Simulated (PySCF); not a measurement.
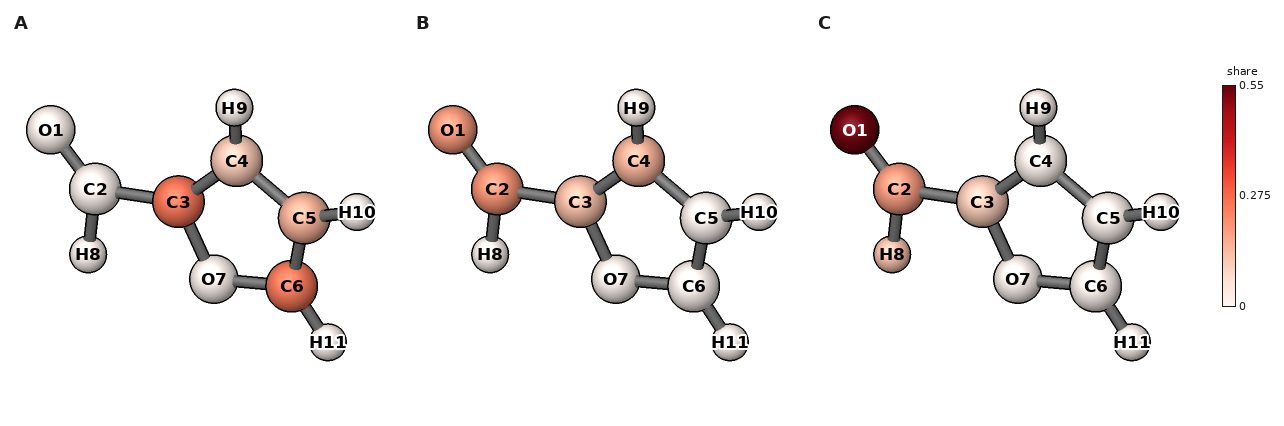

Each panel colours the atoms by their Löwdin share in one orbital (up to four of the largest shares; other atoms are shown as zero). Geometry: a frame of a GFN2-xTB molecular-dynamics simulation, not a minimum. Level of theory: PBE0/def2-SVPD (PySCF 2.14.0).

### The panels show the HOMO−1, HOMO, LUMO, in some order. Which is which?

A: HOMO, −7.34 eV; C3 0.25, C6 0.25, C5 0.14, C4 0.11
B: LUMO, −1.95 eV; C2 0.20, O1 0.19, C4 0.15, C3 0.13
C: HOMO−1, −7.71 eV; O1 0.54, C2 0.18, H8 0.12, C3 0.10

Timing: the TDDFT PBE0/def2-SVPD run behind this (11 atoms in its input) took 36 s on one thread of AMD EPYC, with a peak memory of 0.73 GiB. The host was shared with other jobs, which can slow a run.
